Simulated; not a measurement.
**Converging the field response of a BaTiO3 (001), TiO2 faces film**

Aim: a convergence study of the equivalent conductor thickness of a BaTiO3 (001), TiO2 faces film, with the cost of each setting.

Calculated with an electronic-structure code; plane-wave DFT, PBE, built-in PAW, in the first sound run; inputs show where later runs differ.

**1. Starting point**

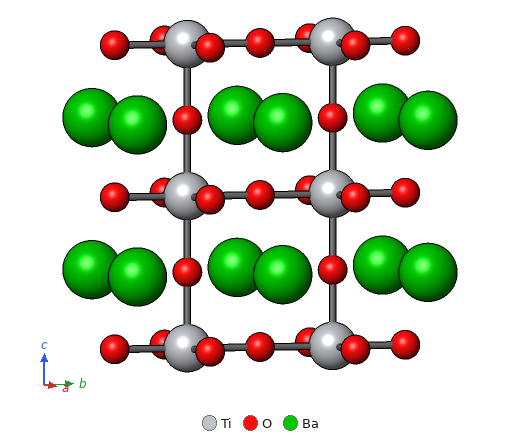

The cell as given, from the side, with the c axis up (titanium light grey, oxygen red, barium green). 1×2×1 cells are drawn. Some periodic images of atoms are drawn too.

The cell holds 13 atoms: 3 Ti, 8 O and 2 Ba. Cell: a = 4.000 Å, b = 4.000 Å, c = 26.000 Å, α = 90.0°, β = 90.0°, γ = 90.0°. It derives from BaTiO3 (perovskite BaTiO3). Vacuum lies along c.

**2. Run, setting first choice**

The first choice: the default cutoff of 420 eV, a 8×8×1 mesh, 18 Å of vacuum, 0.1 V/Å and a tight threshold. Each later run changes one input against this one; other functionals and files bring their own cutoffs.

input.yaml

```yaml
crystal:
  lattice:
    - [4.0, 0.0, 0.0]
    - [0.0, 4.0, 0.0]
    - [0.0, 0.0, 26.0]
  atoms:
    - { symbol: Ti, position: [0.5, 0.5, 0.3461538462] }
    - { symbol: O, position: [0.0, 0.5, 0.3461538462] }
    - { symbol: O, position: [0.5, 0.0, 0.3461538462] }
    - { symbol: Ba, position: [0.0, 0.0, 0.4230769231] }
    - { symbol: O, position: [0.5, 0.5, 0.4230769231] }
    - { symbol: Ti, position: [0.5, 0.5, 0.5] }
    - { symbol: O, position: [0.0, 0.5, 0.5] }
    - { symbol: O, position: [0.5, 0.0, 0.5] }
    - { symbol: Ba, position: [0.0, 0.0, 0.5769230769] }
    - { symbol: O, position: [0.5, 0.5, 0.5769230769] }
    - { symbol: Ti, position: [0.5, 0.5, 0.6538461538] }
    - { symbol: O, position: [0.0, 0.5, 0.6538461538] }
    - { symbol: O, position: [0.5, 0.0, 0.6538461538] }
kpoints:
  mp_grid: { grid: [8, 8, 1] }
hamiltonian:
  xc: pbe
scf:
  occupations: { method: fixed }
  convergence: { dr2_threshold: 1.0e-10 }
efield:
  axis: 3
  dipole_correction: true
  ramp_position: 0.97
  ramp_width: 0.06
  amplitude: 0.1
output:
  write_potential: true
  write_density: true
  volumetric_format: npy
```

On the command line:

```console
$ dft run input.yaml --threads 4 --pin off --max-ram 6144MiB --backend cpu --events-out ev --progress --plain --runs-dir out
```

Numbers of over 12 decimals in the logs are rounded to 6 here.

The log of the run:

```text
Engine: dft, x86_64-unknown-linux-gnu
Pseudopotentials: kind: paw
Pseudopotential: Ti, paw, valence charge 12, recommended cutoff 420 eV (normal), Ti.paw
Pseudopotential: O, paw, valence charge 6, recommended cutoff 420 eV (normal), O.paw
Pseudopotential: Ba, paw, valence charge 10, recommended cutoff 420 eV (normal), Ba.paw
Functional definition: PBE
  parameter kappa = 0.804
  parameter beta = 0.066725
  exchange = pbe_x(kappa = kappa, mu = beta*pi^2/3)
  correlation = pbe_c(beta = beta)
Crystal: 13 atoms, lattice volume = 416.000 Å³
Basis set: ecut = 420 eV, 8151 PW (Γ)
Bands: 65, of which v1, the nominal top of the filled ones, is band 52 counted from 1 (51 counted from 0)
Symmetry: 8 space group operations
k-points: 15 of 64
Non-local potential: Ti, projectors of the file, l = 0: 3, l = 1: 2, l = 2: 3, l = 3: 1
Non-local potential: O, projectors of the file, l = 0: 2, l = 1: 2, l = 2: 1
Non-local potential: Ba, projectors of the file, l = 0: 3, l = 1: 2, l = 2: 2, l = 3: 2
PAW form: soft (Blöchl's): semilocal exchange-correlation on the pseudo side does not see the compensation charge
PAW one-centre angular grid: Ti, 590 points (default); XC on 64 Gauss nodes
PAW one-centre angular grid: O, 110 points (default); XC on 64 Gauss nodes
PAW one-centre angular grid: Ba, 194 points (default); XC on 64 Gauss nodes
Initial density: superposition of atomic densities (neutral atoms: chi_scale 0, normalization atom, screened)
Initial wavefunctions: pseudopotential atomic-orbital guess
Functional: x = pbe(κ = 0.804, μ = 0.219515), c = pbe(β = 0.066725)
SCF iter   1: F=—  HF=-23976.107950 eV  |F-HF|=—  |Δ(HF+E_count)|=         —  Δρ=1.27e-1  dr2=8.24e1  ethr=3.10e-3  p=0.097 e·Å  D=4.20e-2 V/Å  ΔV_dip=-1.09 eV  dr2_dipole=1.79e-3  V_vac-E_F(+/−)=12.85/11.56 eV  ⟨swp⟩=6.5  Hψ=3880  notcnv=0  defer=145
efield: sawtooth ramp at fractional position 0.9700 (set: `efield.ramp_position`, or a place that a band, a saddle search or an elastic batch's reference lends), width 0.0600; the density the first Hamiltonian is built on has a dipole p = 0.097 e·Å; the dipole correction subtracts the counter field D = 4.20e-2 V/Å, which shifts the + side's vacuum level by -1.09 eV against the − side's; the planar-averaged density in the ramp window peaks in size at 9.0e-7 e/Å³
preconditioner: auto → Resta (q_TF=auto, 2.165 Å⁻¹)  ε∞=2.3  [insulator: Δε(μ)=4.726 eV  Ē_g=14.137 eV  n_scr=68 (ndim 8)  ℏωp=16.3 eV  f_vac=0.545  ε∞_Penn≈2.3  vacuum switching on, ρ_ref=1.4e-2 e/Å³]
SCF iter   2: F=—  HF=-23966.678794 eV  |F-HF|=—  |Δ(HF+E_count)|=    9.43e0  Δρ=1.75e-1  dr2=1.44e2  ethr=3.10e-3  p=0.074 e·Å  D=3.23e-2 V/Å  ΔV_dip=-0.84 eV  dr2_dipole=1.65e0  V_vac-E_F(+/−)=6.07/4.53 eV  ⟨swp⟩=4.5  Hψ=2741  notcnv=0  defer=138  κ⁻¹=1.0e0(r=1)
SCF iter   3: F=—  HF=-23958.811821 eV  |F-HF|=—  |Δ(HF+E_count)|=    7.87e0  Δρ=4.99e-2  dr2=1.55e1  ethr=3.10e-3  p=0.330 e·Å  D=1.43e-1 V/Å  ΔV_dip=-3.73 eV  dr2_dipole=3.93e-1  V_vac-E_F(+/−)=5.49/6.84 eV  ⟨swp⟩=4.1  Hψ=2550  notcnv=0  defer=132  κ⁻¹=1.3e-2(r=2)
SCF iter   4: F=—  HF=-23956.394397 eV  |F-HF|=—  |Δ(HF+E_count)|=    2.42e0  Δρ=2.96e-2  dr2=5.54e0  ethr=3.10e-3  p=0.208 e·Å  D=9.06e-2 V/Å  ΔV_dip=-2.35 eV  dr2_dipole=1.14e-1  V_vac-E_F(+/−)=5.64/5.62 eV  ⟨swp⟩=2.9  Hψ=1594  notcnv=0  defer=116  κ⁻¹=1.0e-3(r=3)
SCF iter   5: F=—  HF=-23955.452119 eV  |F-HF|=—  |Δ(HF+E_count)|=   9.42e-1  Δρ=1.18e-2  dr2=8.18e-1  ethr=3.10e-3  p=0.126 e·Å  D=5.49e-2 V/Å  ΔV_dip=-1.43 eV  dr2_dipole=2.04e-2  V_vac-E_F(+/−)=5.74/4.79 eV  ⟨swp⟩=2.3  Hψ=1267  notcnv=0  defer=116  κ⁻¹=5.0e-4(r=4)
SCF iter   6: F=—  HF=-23955.364905 eV  |F-HF|=—  |Δ(HF+E_count)|=   8.72e-2  Δρ=5.50e-3  dr2=1.25e-1  ethr=7.87e-4  p=0.066 e·Å  D=2.88e-2 V/Å  ΔV_dip=-0.75 eV  dr2_dipole=1.36e-3  V_vac-E_F(+/−)=5.62/3.99 eV  ⟨swp⟩=3.1  Hψ=2583  notcnv=0  defer=145  κ⁻¹=8.0e-5(r=5)
SCF iter   7: F=—  HF=-23955.357171 eV  |F-HF|=—  |Δ(HF+E_count)|=   7.73e-3  Δρ=2.75e-3  dr2=4.33e-2  ethr=1.20e-4  p=0.063 e·Å  D=2.74e-2 V/Å  ΔV_dip=-0.71 eV  dr2_dipole=2.94e-3  V_vac-E_F(+/−)=5.56/3.90 eV  ⟨swp⟩=2.6  Hψ=1246  notcnv=0  defer=157  κ⁻¹=4.3e-5(r=6)
SCF iter   8: F=—  HF=-23955.352418 eV  |F-HF|=—  |Δ(HF+E_count)|=   4.75e-3  Δρ=1.38e-3  dr2=1.04e-2  ethr=4.17e-5  p=0.073 e·Å  D=3.20e-2 V/Å  ΔV_dip=-0.83 eV  dr2_dipole=2.14e-4  V_vac-E_F(+/−)=5.51/3.96 eV  ⟨swp⟩=2.7  Hψ=1323  notcnv=0  defer=162  κ⁻¹=2.9e-6(r=7)
SCF iter   9: F=—  HF=-23955.351047 eV  |F-HF|=—  |Δ(HF+E_count)|=   1.37e-3  Δρ=3.71e-4  dr2=7.16e-4  ethr=9.95e-6  p=0.080 e·Å  D=3.46e-2 V/Å  ΔV_dip=-0.90 eV  dr2_dipole=9.99e-6  V_vac-E_F(+/−)=5.52/4.04 eV  ⟨swp⟩=2.7  Hψ=1452  notcnv=0  defer=164  κ⁻¹=2.3e-6(r=8)
SCF iter  10: F=—  HF=-23955.351086 eV  |F-HF|=—  |Δ(HF+E_count)|=   3.90e-5  Δρ=2.55e-4  dr2=2.76e-4  ethr=6.89e-7  p=0.080 e·Å  D=3.46e-2 V/Å  ΔV_dip=-0.90 eV  dr2_dipole=7.47e-6  V_vac-E_F(+/−)=5.52/4.04 eV  ⟨swp⟩=2.4  Hψ=1700  notcnv=0  defer=164  κ⁻¹=2.5e-7(r=8)
SCF iter  11: F=—  HF=-23955.351088 eV  |F-HF|=—  |Δ(HF+E_count)|=   2.17e-6  Δρ=1.11e-4  dr2=6.81e-5  ethr=2.66e-7  p=0.078 e·Å  D=3.40e-2 V/Å  ΔV_dip=-0.89 eV  dr2_dipole=4.03e-6  V_vac-E_F(+/−)=5.51/4.02 eV  ⟨swp⟩=2.2  Hψ=1682  notcnv=0  defer=164  κ⁻¹=6.7e-6(r=8)
SCF iter  12: F=—  HF=-23955.351095 eV  |F-HF|=—  |Δ(HF+E_count)|=   7.53e-6  Δρ=2.62e-5  dr2=2.37e-6  ethr=6.55e-8  p=0.079 e·Å  D=3.43e-2 V/Å  ΔV_dip=-0.89 eV  dr2_dipole=5.73e-9  V_vac-E_F(+/−)=5.51/4.02 eV  ⟨swp⟩=2.0  Hψ=1293  notcnv=0  defer=135  κ⁻¹=1.8e-6(r=8)
SCF iter  13: F=—  HF=-23955.351335 eV  |F-HF|=—  |Δ(HF+E_count)|=   2.39e-4  Δρ=1.22e-5  dr2=6.03e-7  ethr=2.27e-9  p=0.079 e·Å  D=3.43e-2 V/Å  ΔV_dip=-0.89 eV  dr2_dipole=6.20e-9  V_vac-E_F(+/−)=5.51/4.02 eV  ⟨swp⟩=2.1  Hψ=1720  notcnv=0  defer=133  κ⁻¹=2.5e-7(r=8)
SCF iter  14: F=—  HF=-23955.351335 eV  |F-HF|=—  |Δ(HF+E_count)|=   5.94e-8  Δρ=4.08e-6  dr2=4.33e-8  ethr=5.80e-10  p=0.079 e·Å  D=3.43e-2 V/Å  ΔV_dip=-0.89 eV  dr2_dipole=2.98e-12  V_vac-E_F(+/−)=5.51/4.02 eV  ⟨swp⟩=2.0  Hψ=1197  notcnv=0  defer=133  κ⁻¹=1.5e-6(r=8)
SCF iter  15: F=—  HF=-23955.351335 eV  |F-HF|=—  |Δ(HF+E_count)|=   2.34e-8  Δρ=1.80e-6  dr2=7.92e-9  ethr=4.16e-11  p=0.079 e·Å  D=3.43e-2 V/Å  ΔV_dip=-0.89 eV  dr2_dipole=2.64e-11  V_vac-E_F(+/−)=5.51/4.02 eV  ⟨swp⟩=2.0  Hψ=1476  notcnv=0  defer=133  κ⁻¹=6.1e-7(r=8)
SCF iter  16: F=—  HF=-23955.351335 eV  |F-HF|=—  |Δ(HF+E_count)|=   4.71e-9  Δρ=5.35e-7  dr2=9.14e-10  ethr=7.62e-12  p=0.079 e·Å  D=3.43e-2 V/Å  ΔV_dip=-0.89 eV  dr2_dipole=8.03e-12  V_vac-E_F(+/−)=5.51/4.02 eV  ⟨swp⟩=2.1  Hψ=1429  notcnv=0  defer=133  κ⁻¹=2.2e-7(r=8)
SCF iter  17: F=—  HF=-23955.351335 eV  |F-HF|=—  |Δ(HF+E_count)|=  4.91e-10  Δρ=3.58e-7  dr2=4.72e-10  ethr=1.00e-12  p=0.079 e·Å  D=3.43e-2 V/Å  ΔV_dip=-0.89 eV  dr2_dipole=1.60e-12  V_vac-E_F(+/−)=5.51/4.02 eV  ⟨swp⟩=2.1  Hψ=1472  notcnv=0  defer=133  κ⁻¹=4.9e-7(r=8)
SCF iter  18: F=-23955.351335 eV  HF=-23955.351335 eV  |F-HF|=3.64e-12  |Δ(HF+E_count)|=  4.73e-11  Δρ=1.26e-7  dr2=7.67e-11  ethr=1.00e-12  p=0.079 e·Å  D=3.43e-2 V/Å  ΔV_dip=-0.89 eV  dr2_dipole=8.24e-13  V_vac-E_F(+/−)=5.51/4.02 eV  ⟨swp⟩=15.2  Hψ=5239  notcnv=0
SCF 1 converged in 18 iterations: F = -23955.351335 eV  dr2 = 7.67e-11
  greatest PAW one-centre occupation: 0.999 electrons in one spin orbital (limit 2), on the Ti atom at site 5 (counted from 0), in its partial waves of l = 0
WARN: The output density's exchange-correlation potential varies sharply where the density is thin. Do not read a vacuum level from v_tot or v_xc, or from such a field of the output density. On a cell that repeats whose density bears no net charge and no dipole along the vacuum's axis use v_es (v_loc + v_h of the components); under efield.dipole_correction with no amplitude use v_es + v_field, which holds any externa [...]
SCF converged after 18 iterations
Stability not checked: this state was not tested for a lower state beside it, because the mixer in use, unlike msr1, does not test its closes by its own steps (another_mixer; see scf.mixing.algorithm and scf.lower_state_search)
Free energy (F): -23955.351335 eV
Harris-Foulkes:  -23955.351335 eV  (|F-HF|=3.64e-12)
Internal energy: -23955.351335 eV  (E = F + TS)
E sigma→0 (E₀):  -23955.351335 eV
Fermi energy:    1.138172 eV
Dipole field:    D = 0.034329 V/Å  (p = 0.078920 e·Å, saw-weighted, corrected)
Work function:   not extracted (applied field tilts the vacuum); planar V_es + V_field profile in the machine report
Levels:          The Fermi level and band energies are counted from a zero that moves with the ramp; work functions are not
--- Per-component energies (eV) ---
  E_band       = -1460.574209
  E_kinetic    = 2547.192845
  E_local      = -103205.122872  (includes V_loc(G=0)·N_el)
  E_nonlocal   = 506.547182
  E_hartree    = 50470.871656
  E_xc         = -1224.120318
  E_vxc        = -1397.108289  (∫ρ·V_xc dr)
  E_paw        = -14848.433200  (= ΣΔE_a)
  E_vpaw       = -853.840935  (= ΣTr[D̂ρ^β])
  E_aug_tail   = 0.019808  (compensation charges beyond the density's cutoff)
  E_efield     = -0.006537  (sawtooth field / dipole correction)
  E_vefield    = -0.005183  (∫n·V_field dr)
  E_ewald      = 41797.700102
  E_smearing   = -0.000000  (= −TS)
  E_closure    = 0.000000  (closes the sum)
  Σ components = -23955.351335   (vs F -23955.351335, Δ=0.00e0)
--- Band table (eV; the first three rows and the last of 15) ---
  k-point 0: bands = [... 48 lower, 0.3697, 0.3697, 0.4914, 0.4914, 2.0625, 2.1216, 2.1216, 2.4084, ... 9 higher]
  k-point 1: bands = [... 48 lower, 0.1216, 0.1471, 0.2372, 0.2714, 2.1299, 2.3618, 2.4064, 2.6726, ... 9 higher]
  k-point 2: bands = [... 48 lower, -0.2163, -0.1355, -0.1158, -0.0196, 2.1580, 2.6756, 2.9904, 2.9947, ... 9 higher]
  k-point 14: bands = [... 48 lower, 0.0877, 0.2271, 1.0198, 1.1382, 3.8199, 3.8199, 3.8311, 4.0234, ... 9 higher]
```

Wall time 6.7 s (4 threads of AMD EPYC 9R45, shared host); peak memory 1.2 GiB.

The column dr2 measures how far the density is from self-consistency, as an energy; F and HF (Harris–Foulkes) agree once it is small.

Numbers from this step:

| Quantity | Value |
| --- | --- |
| gap on the k-mesh | 0.9243 eV |
| dipole along the normal | 0.07892 e·Å |
| equivalent conductor thickness p/(ε₀AE) | 8.925 Å |

Running mean over 4.0 Å of the planar mean, with the applied field; the ramp of the sawtooth is left out. The electron's electrostatic potential energy less the highest filled level by z:

| z (Å) | electron's electrostatic potential energy less the highest filled level (eV) |
| --- | --- |
| 4 | 4.34 |
| 5 | 4.44 |
| 6 | 4.41 |
| 7 | 2.40 |
| 8 | 0.0351 |
| 9 | -2.51 |
| 10 | -4.98 |
| 11 | -5.44 |
| 12 | -5.56 |
| 13 | -5.57 |
| 14 | -5.53 |
| 15 | -5.38 |
| 16 | -4.89 |
| 17 | -2.37 |
| 18 | 0.256 |
| 19 | 2.75 |
| 20 | 4.92 |
| 21 | 5.15 |
| 22 | 5.25 |

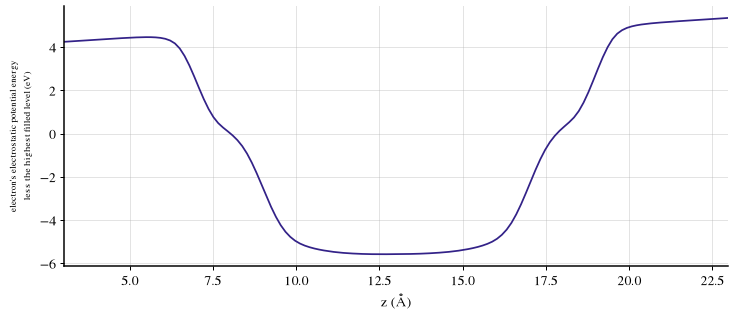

Electron's electrostatic potential energy less the highest filled level against z.

The dipole corresponds to a conductor 8.925 Å thick.

**3. Run, box 26 Å**

input.yaml, as its differences from that of step 2:

```diff
@@ -32,2 +32,4 @@
   amplitude: 0.1
+basis:
+  ecutwfc: "250 eV"
 output:
```

The log of the run:

```text
Warning: basis.ecutwfc = 250 eV is below the records' recommended 420 eV, and the density's cutoff is lower with it unless basis.ecutrho_ratio is high enough to keep the records' density cutoff: compare with a run at a higher cutoff
[...]
k-point 0: bands = [... 48 lower, 0.2784, 0.2784, 0.4107, 0.4107, 1.9619, 2.0206, 2.0206, 2.3124, ... 9 higher]
  k-point 1: bands = [... 48 lower, 0.0672, 0.0778, 0.1918, 0.1955, 2.0551, 2.2952, 2.3490, 2.6109, ... 9 higher]
  k-point 2: bands = [... 48 lower, -0.2718, -0.2070, -0.1660, -0.0486, 2.0760, 2.6170, 2.9495, 2.9499, ... 9 higher]
  k-point 14: bands = [... 48 lower, -0.0139, 0.1207, 0.9152, 1.0319, 3.7520, 3.7881, 3.7881, 3.9250, ... 9 higher]
[key lines of the parts left out:]
SCF converged after 18 iterations
Free energy (F): -23937.848947 eV
Fermi energy:    1.031891 eV
Dipole field:    D = 0.034404 V/Å  (p = 0.079094 e·Å, saw-weighted, corrected)
```

Wall time 2.9 s (4 threads); peak memory 0.73 GiB; 11 s of CPU time.

The dipole corresponds to a conductor 8.945 Å thick, +0.22 % from the first choice, at 0.43 times its CPU time.

**4. Run, box 26 Å (run 2)**

input.yaml, as its differences from that of step 3:

```diff
@@ -33,3 +33,3 @@
 basis:
-  ecutwfc: "250 eV"
+  ecutwfc: "330 eV"
 output:
```

The log of the run:

```text
[...]
Crystal: 13 atoms, lattice volume = 416.000 Å³
Basis set: ecut = 330 eV, 5633 PW (Γ)
Bands: 65, of which v1, the nominal top of the filled ones, is band 52 counted from 1 (51 counted from 0)
Symmetry: 8 space group operations
k-points: 15 of 64
[...]
k-point 0: bands = [... 48 lower, 0.3706, 0.3706, 0.4934, 0.4934, 2.0485, 2.1086, 2.1086, 2.3970, ... 9 higher]
  k-point 1: bands = [... 48 lower, 0.1216, 0.1470, 0.2372, 0.2718, 2.1172, 2.3504, 2.3936, 2.6618, ... 9 higher]
  k-point 2: bands = [... 48 lower, -0.2238, -0.1396, -0.1179, -0.0232, 2.1454, 2.6650, 2.9790, 2.9834, ... 9 higher]
  k-point 14: bands = [... 48 lower, 0.0821, 0.2229, 1.0172, 1.1355, 3.8061, 3.8061, 3.8149, 4.0117, ... 9 higher]
[key lines of the parts left out:]
SCF converged after 18 iterations
Free energy (F): -23953.784714 eV
Fermi energy:    1.135504 eV
Dipole field:    D = 0.034345 V/Å  (p = 0.078957 e·Å, saw-weighted, corrected)
```

It took 4.4 s on 4 threads; peak memory 0.91 GiB; 17 s of CPU time.

The dipole corresponds to a conductor 8.930 Å thick, +0.05 % from the first choice, at 0.65 times its CPU time.

**5. Run, box 26 Å (run 3)**

input.yaml, as its differences from that of step 4:

```diff
@@ -33,3 +33,3 @@
 basis:
-  ecutwfc: "330 eV"
+  ecutwfc: "600 eV"
 output:
```

The log of the run:

```text
[...]
Crystal: 13 atoms, lattice volume = 416.000 Å³
Basis set: ecut = 600 eV, 13791 PW (Γ)
Bands: 65, of which v1, the nominal top of the filled ones, is band 52 counted from 1 (51 counted from 0)
Symmetry: 8 space group operations
k-points: 15 of 64
[...]
k-point 0: bands = [... 48 lower, 0.3703, 0.3703, 0.4919, 0.4919, 2.0625, 2.1217, 2.1217, 2.4085, ... 9 higher]
  k-point 1: bands = [... 48 lower, 0.1218, 0.1475, 0.2374, 0.2718, 2.1300, 2.3618, 2.4064, 2.6728, ... 9 higher]
  k-point 2: bands = [... 48 lower, -0.2164, -0.1355, -0.1155, -0.0197, 2.1581, 2.6757, 2.9904, 2.9947, ... 9 higher]
  k-point 14: bands = [... 48 lower, 0.0879, 0.2270, 1.0197, 1.1380, 3.8199, 3.8199, 3.8312, 4.0235, ... 9 higher]
[key lines of the parts left out:]
SCF converged after 19 iterations
Free energy (F): -23955.401026 eV
Fermi energy:    1.138026 eV
Dipole field:    D = 0.034328 V/Å  (p = 0.078919 e·Å, saw-weighted, corrected)
```

Elapsed: 11 s, on 4 threads; peak memory 1.7 GiB.

The dipole corresponds to a conductor 8.925 Å thick, -0.00 % from the first choice, at 1.7 times its CPU time.

(Continued in part 2 of 3.)

[Logs are printed without paths, hosts, clocks, repeated set-up lines and the standing remarks that a program may print on its own settings, such as how far it seeks lower states.]

[Hosts, paths, dates, database ids (printed as entryN), source tags and the programs' standing remarks are cut or masked in the printed files.]

[Maps of the electrostatic potential energy from the program leave out the sawtooth potential of an applied field or a dipole correction, so their vacuum need not be flat; planar profiles and work functions include it.]
